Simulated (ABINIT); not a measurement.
# G0W0 calculation, with input and output: Cl (part 1 of 3)

Cl (P6/mmm, 2 atoms in the cell), computed with Kohn-Sham DFT of a periodic cell, PBEsol, PseudoDojo NC SR PBEsol v0.4 stringent, G0W0, no spin polarisation (ABINIT 10.8.3).

The structure was built on a prototype by a generator; it need not be a known phase.

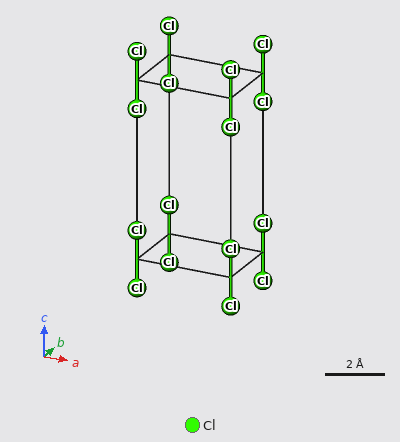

**Figure 1.** The structure as given in the input (ball-and-stick view of the cell of the calculation, seen slightly off an axis). An atom can appear more than once, as a periodic image.

Input file:
```
# Datasets
ndtset 4

# Pseudopotentials
pp_dirpath "./"
pseudos "Cl.upf"

# Structure
acell 8.447283647 8.4472903061 11.8051002033
rprim
     1.0000000000     0.0000000000     0.0000000000
    -0.5000007244     0.8660249856     0.0000000000
     0.0000000000     0.0000000000     1.0000000000
ntypat 1
znucl 17
natom 2
typat 1 1
xred
            0.0            0.0   0.8397200000
            0.0            0.0   0.1602800000

# Plane-wave basis
ecut 29.0

# k points
kptopt 1
ngkpt 4 4 3
nshiftk 1
shiftk 0.0 0.0 0.0
istwfk *1

# Exchange and correlation
ixc -116133

# Bands and occupations
occopt 1

# SCF cycle
nstep 80
diemac 6.0

# Output
iomode 3
prteig 0
prtebands 0

# Dataset 1: ground state
nband1 7
tolvrs1 1.0e-12
prtden1 1
prtwf1 0

# Dataset 2: empty bands at fixed density
iscf2 -2
getden2 1
nband2 126
nbdbuf2 10
tolwfr2 1.0e-12
nstep2 120
prtden2 0

# Dataset 3: screening
optdriver3 3
getwfk3 2
nband3 116
ecuteps3 5.0
ecutwfn3 17.0
inclvkb3 2
ppmodel3 1

# Dataset 4: self-energy
optdriver4 4
getwfk4 2
nband4 116
ecuteps4 5.0
ecutsigx4 29.0
ecutwfn4 29.0
symsigma4 1
getscr4 3
ppmodel4 1
gw_qprange4 1
```

Machine: 1 thread of Arm Neoverse V1, 24 GiB of memory available, shared host.

Launched with:
```bash
abinit run.abi > log 2>&1
```

Log:
```
.Version 10.8.3 of ABINIT
 DATASET    1 : space group P6/m m m (#191); Bravais hP (primitive hexag.)
================================================================================
 Values of the parameters that define the memory need for DATASET  1.
     intxc =       0    ionmov =       0      iscf =       7    lmnmax =       6
     lnmax =       6     mgfft =      60  mpssoang =       3    mqgrid =    3001
     natom =       2  nloc_mem =       1    nspden =       1   nspinor =       1
    nsppol =       1      nsym =      24    n1xccc =    2501    ntypat =       1
    occopt =       1   xclevel =       2
       mpw =        5456          nfft =      121500          nkpt =           8
================================================================================
================================================================================

 DATASET    2 : space group P6/m m m (#191); Bravais hP (primitive hexag.)
================================================================================
 Values of the parameters that define the memory need for DATASET  2.
     intxc =       0    ionmov =       0      iscf =      -2    lmnmax =       6
     lnmax =       6     mgfft =      60  mpssoang =       3    mqgrid =    3001
     natom =       2  nloc_mem =       1    nspden =       1   nspinor =       1
    nsppol =       1      nsym =      24    n1xccc =    2501    ntypat =       1
    occopt =       1   xclevel =       2
       mpw =        5456          nfft =      121500          nkpt =           8
================================================================================
================================================================================

 DATASET    3 : space group P6/m m m (#191); Bravais hP (primitive hexag.)
================================================================================
 Values of the parameters that define the memory need for DATASET  3.
     intxc =       0    ionmov =       0      iscf =       7    lmnmax =       6
     lnmax =       6     mgfft =      45  mpssoang =       3    mqgrid =    3001
     natom =       2  nloc_mem =       1    nspden =       1   nspinor =       1
    nsppol =       1      nsym =      24    n1xccc =    2501    ntypat =       1
    occopt =       1   xclevel =       2
       mpw =        2458          nfft =       46080          nkpt =           8
================================================================================
================================================================================

 DATASET    4 : space group P6/m m m (#191); Bravais hP (primitive hexag.)
================================================================================
 Values of the parameters that define the memory need for DATASET  4.
     intxc =       0    ionmov =       0      iscf =       7    lmnmax =       6
     lnmax =       6     mgfft =      60  mpssoang =       3    mqgrid =    3001
     natom =       2  nloc_mem =       1    nspden =       1   nspinor =       1
    nsppol =       1      nsym =      24    n1xccc =    2501    ntypat =       1
    occopt =       1   xclevel =       2
       mpw =        5456          nfft =      121500          nkpt =           8
================================================================================
================================================================================

--------------------------------------------------------------------------------
------------- Echo of variables that govern the present computation ------------
--------------------------------------------------------------------------------
 -outvars: echo values of preprocessed input variables --------
            acell      8.4472869767E+00  8.4472869767E+00  1.1805100203E+01 Bohr
              amu      3.54527000E+01
           diemac      6.00000000E+00
             ecut1     2.90000000E+01 Hartree
             ecut2     2.90000000E+01 Hartree
             ecut3     1.70000000E+01 Hartree
             ecut4     2.90000000E+01 Hartree
          ecuteps1     0.00000000E+00 Hartree
          ecuteps2     0.00000000E+00 Hartree
          ecuteps3     5.00000000E+00 Hartree
          ecuteps4     5.00000000E+00 Hartree
         ecutsigx1     0.00000000E+00 Hartree
         ecutsigx2     0.00000000E+00 Hartree
         ecutsigx3     0.00000000E+00 Hartree
         ecutsigx4     2.90000000E+01 Hartree
          ecutwfn1     0.00000000E+00 Hartree
          ecutwfn2     0.00000000E+00 Hartree
          ecutwfn3     1.70000000E+01 Hartree
          ecutwfn4     2.90000000E+01 Hartree
           getden1          0
           getden2          1
           getden3          0
           getden4          0
           getscr1          0
           getscr2          0
           getscr3          0
           getscr4          3
           getwfk1          0
           getwfk2          0
           getwfk3          2
           getwfk4          2
       gw_qprange1          0
       gw_qprange2          0
       gw_qprange3          0
       gw_qprange4          1
             iscf1          7
             iscf2         -2
             iscf3          7
             iscf4          7
              ixc     -116133
           jdtset        1    2    3    4
         kptrlatt        4    0    0      0    4    0      0    0    3
          kptrlen      3.37891479E+01
            natom           2
            nband1          7
            nband2        126
            nband3        116
            nband4        116
           nbdbuf1          0
           nbdbuf2         10
           nbdbuf3          0
           nbdbuf4          0
           ndtset           4
            ngfft1         45      45      60
            ngfft2         45      45      60
            ngfft3         32      32      45
            ngfft4         45      45      60
             nkpt           8
           npweps1          0
           npweps2          0
           npweps3        413
           npweps4        413
          npwsigx1          0
          npwsigx2          0
          npwsigx3          0
          npwsigx4       5447
            nstep1         80
            nstep2        120
            nstep3         80
            nstep4         80
             nsym          24
           ntypat           1
        optdriver1          0
        optdriver2          0
        optdriver3          3
        optdriver4          4
           prtden1          1
           prtden2          0
           prtden3          1
           prtden4          1
        prtebands           0
           prteig           0
            prtwf1          0
            prtwf2          1
            prtwf3          1
            prtwf4          1
            rprim      1.0000000000E+00  0.0000000000E+00  0.0000000000E+00
                      -5.0000000000E-01  8.6602540378E-01  0.0000000000E+00
                       0.0000000000E+00  0.0000000000E+00  1.0000000000E+00
          spgroup         191
           tolvrs1     1.00000000E-12
           tolvrs2     0.00000000E+00
           tolvrs3     0.00000000E+00
           tolvrs4     0.00000000E+00
           tolwfr1     0.00000000E+00
           tolwfr2     1.00000000E-12
           tolwfr3     0.00000000E+00
           tolwfr4     0.00000000E+00
            typat      1  1
           xangst      0.0000000000E+00  0.0000000000E+00  5.2457224393E+00
                       0.0000000000E+00  0.0000000000E+00  1.0012675565E+00
            xcart      0.0000000000E+00  0.0000000000E+00  9.9129787427E+00
                       0.0000000000E+00  0.0000000000E+00  1.8921214606E+00
             xred      0.0000000000E+00  0.0000000000E+00  8.3972000000E-01
                       0.0000000000E+00  0.0000000000E+00  1.6028000000E-01
            znucl       17.00000

================================================================================

 chkinp: Checking input parameters for consistency, jdtset=   1.

 chkinp: Checking input parameters for consistency, jdtset=   2.

 chkinp: Checking input parameters for consistency, jdtset=   3.

 chkinp: Checking input parameters for consistency, jdtset=   4.

================================================================================
== DATASET  1 ==================================================================

--- !DatasetInfo
iteration_state: {dtset: 1, }
dimensions: {natom: 2, nkpt: 8, mband: 7, nsppol: 1, nspinor: 1, nspden: 1, mpw: 5456, }
cutoff_energies: {ecut:  29.0, pawecutdg:  -1.0, }
electrons: {nelect:   1.40000000E+01, charge:   0.00000000E+00, occopt:   1.00000000E+00, tsmear:   1.00000000E-02, }
meta: {optdriver: 0, ionmov: 0, optcell: 0, iscf: 7, paral_kgb: 0, }
...

 Real(R)+Recip(G) space primitive vectors, cartesian coordinates (Bohr,Bohr^-1):
 R(1)=  8.4472870  0.0000000  0.0000000  G(1)=  0.1183812  0.0683474  0.0000000
 R(2)= -4.2236435  7.3155651  0.0000000  G(2)=  0.0000000  0.1366948  0.0000000
 R(3)=  0.0000000  0.0000000 11.8051002  G(3)=  0.0000000  0.0000000  0.0847091
 Unit cell volume ucvol=  7.2951598E+02 bohr^3
 Angles (23,13,12)=  9.00000000E+01  9.00000000E+01  1.20000000E+02 degrees

 getcut: wavevector=  0.0000  0.0000  0.0000  ngfft=  45  45  60
         ecut(hartree)=     29.000   => boxcut(ratio)=   2.09661

--- Pseudopotential description ------------------------------------------------
- pspini: atom type   1  psp file is ./Cl.upf
  17.00000   7.00000  180301                  znucl, zion, pspdat
12 -116133 2 -1 1028                          pspcod,pspxc,lmax,lloc,mmax
     nproj     2     2     2

   2.50745682E+02                                ecore*ucvol(ha*bohr**3)
--------------------------------------------------------------------------------

================================================================================

--- !BeginCycle
iteration_state: {dtset: 1, }
solver: {iscf: 7, nstep: 80, nline: 4, wfoptalg: 0, }
tolerances: {tolvrs: 1.00E-12, }
...

     iter   Etot(hartree)      deltaE(h)  residm     vres2
 ETOT  1  -32.673670563046    -3.267E+01 1.941E-02 2.244E+01
 ETOT  2  -32.709216228687    -3.555E-02 2.531E-05 8.840E+00
 ETOT  3  -32.709483505553    -2.673E-04 5.259E-06 1.747E+00
 ETOT  4  -32.709483427354     7.820E-08 1.001E-06 5.736E-01
 ETOT  5  -32.709510434605    -2.701E-05 8.533E-07 7.777E-02
 ETOT  6  -32.709510609424    -1.748E-07 5.509E-08 1.922E-02
 ETOT  7  -32.709511560884    -9.515E-07 1.710E-08 1.104E-04
 ETOT  8  -32.709511565254    -4.370E-09 4.184E-10 4.133E-06
 ETOT  9  -32.709511565458    -2.042E-10 3.394E-12 5.016E-07
 ETOT 10  -32.709511565467    -8.384E-12 6.238E-13 1.724E-08
 ETOT 11  -32.709511565467    -3.482E-13 1.097E-14 4.742E-10
 ETOT 12  -32.709511565470    -2.288E-12 6.822E-16 8.766E-11
 ETOT 13  -32.709511565470    -6.111E-13 1.108E-16 1.319E-12
 ETOT 14  -32.709511565468     1.727E-12 7.986E-18 1.729E-13

 At SCF step   14       vres2   =  1.73E-13 < tolvrs=  1.00E-12 =>converged.

 Cartesian components of stress tensor (hartree/bohr^3)
  sigma(1 1)=  1.48228028E-06  sigma(3 2)=  0.00000000E+00
  sigma(2 2)=  1.48228028E-06  sigma(3 1)=  0.00000000E+00
  sigma(3 3)=  3.22290871E-05  sigma(2 1)=  0.00000000E+00
```

Time and hardware: the ABINIT run behind this (2 atoms in its input) took 15 min (wall time) on one thread of Arm Neoverse V1. The machine was shared, so the time is rough.
